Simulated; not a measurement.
**Lattice dynamics of SrHfO3 (model cell, started as cubic perovskite with Hf in the octahedra)**

The cell of SrHfO3 (model cell, started as cubic perovskite with Hf in the octahedra) is at rest. What are its phonons? After the zone centre comes a 4×4×4 q mesh on a 8×8×8 k mesh.

Main program and level: unnamed code; DFT PBEsol, scalar-relativistic, plane waves, PAW; PAW set soft_1.

The structure was built from a prototype and need not be the compound's stable phase.

## (1) The structure

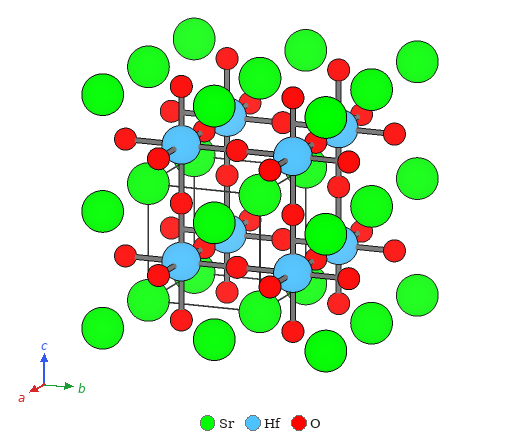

The starting structure, seen slightly off an axis (strontium green, hafnium blue, oxygen red). 2×2×2 cells are drawn. Some periodic images of atoms are drawn too.

Coordinates:

```cif
data_structure
_symmetry_space_group_name_H-M 'P 1'
_symmetry_Int_Tables_number 1
_cell_length_a 4.1063
_cell_length_b 4.1063
_cell_length_c 4.1063
_cell_angle_alpha 90.000
_cell_angle_beta 90.000
_cell_angle_gamma 90.000
_cell_volume 69.24
loop_
_atom_site_label
_atom_site_type_symbol
_atom_site_fract_x
_atom_site_fract_y
_atom_site_fract_z
_atom_site_occupancy
Sr1 Sr 0.00000 0.00000 0.00000 1
Hf2 Hf 0.50000 0.50000 0.50000 1
O3 O 0.50000 0.50000 0.00000 1
O4 O 0.50000 0.00000 0.50000 1
O5 O 0.00000 0.50000 0.50000 1
```

## (2) Linear response at the zone centre

The cell comes from relaxations at this level that are not shown. The zone centre comes first: it holds the modes that light can see, as far as symmetry allows. The response to a homogeneous field gives the Born charges and the dielectric tensor.

File input.yaml:

```yaml
crystal:
  lattice:
    - [4.1062838629, 0.0, 0.0]
    - [0.0, 4.1062838629, 0.0]
    - [0.0, 0.0, 4.1062838629]
  atoms:
    - { symbol: Sr, position: [0.0, 0.0, 0.0] }
    - { symbol: Hf, position: [0.5, 0.5, 0.5] }
    - { symbol: O, position: [0.5, 0.5, 0.0] }
    - { symbol: O, position: [0.5, 0.0, 0.5] }
    - { symbol: O, position: [0.0, 0.5, 0.5] }
kpoints:
  mp_grid: { grid: [8, 8, 8] }
hamiltonian:
  xc: pbesol
  pseudopotentials: { kind: paw, paw: { folder: soft_1 }, xc_functional: pbe }
scf:
  occupations: { method: fixed }
output:
  eigenvalues: true
phonons:
  method: dfpt
  dielectric: true
  rigid_motions: translations
```

Started as:

```sh
dft run input.yaml --threads 8 --pin off --max-ram 16384MiB --backend cpu --events-out ev --progress --plain --runs-dir out
```

Planned after this: response at finite wavevector. Settings of the main run: cutoff 420 eV, 8×8×8 k-mesh, 4×4×4 q-mesh, fixed occupations, PAW set soft 1.

Q: Predict the highest optical mode at the zone centre and top of the zone-centre spectrum with the field.

Modes are clearly imaginary (beyond 10i cm⁻¹) at 9 of the 10 irreducible wavevectors, most at q = (-0.5, -0.5, -0.5) (175.8i cm⁻¹), so this structure is not a minimum of the energy. Without the field, the optical modes at Γ span -59 to 588 cm⁻¹ (negative means imaginary). The highest mode in this list at Γ, 587.7 cm⁻¹, is mostly motion of O (98 % of the kinetic energy).

```
volume per atom                                         : 13.8 Å³
gap on the k-mesh                                       : 3.72 eV
highest optical mode at the zone centre (no LO-TO term) : 588 cm⁻¹
top of the zone-centre spectrum with the field          : 752 cm⁻¹
lowest optical zone-centre mode                         : -58.7 cm⁻¹
mean high-frequency dielectric constant                 : 4.47
largest Born charge (third of the trace)                : 5.77 e
lowest mode on the q mesh (acoustic modes at Γ apart)   : -176 cm⁻¹
highest frequency on the path or at a solved wavevector : 866 cm⁻¹
imaginary modes on the 4×4×4 q mesh                     : yes
```

With the macroscopic field of the longitudinal modes the top of the zone-centre spectrum lies at 752 cm⁻¹, against 588 cm⁻¹ without it. Among the real modes, the strongest infrared line is at 588 cm⁻¹. Spin-orbit coupling is left out, which can matter for the heavy elements here. The PAW files were made for PBE and serve the other functionals too. The starting cell was built on a prototype and not taken from a measurement, so the phase need not exist. These are harmonic frequencies at zero temperature: anharmonic shifts, linewidths and thermal expansion are left out.

Run times and hardware (DFPT phonons, PBEsol, SrHfO3, 5 atoms, k-mesh 8×8×8, cutoff 420 eV), all on 8 threads of Intel Xeon at 2.70GHz, shared host:

| q-mesh | wall time |
| --- | --- |
| – | 58 s |
| 4×4×4 | 11 min |

[Logs are printed without paths, hosts, clocks, repeated set-up lines and the standing remarks that a program may print on its own settings, such as how far it seeks lower states.]

[Hosts, paths, dates, database ids (printed as entryN), source tags and the programs' standing remarks are cut or masked in the printed files.]
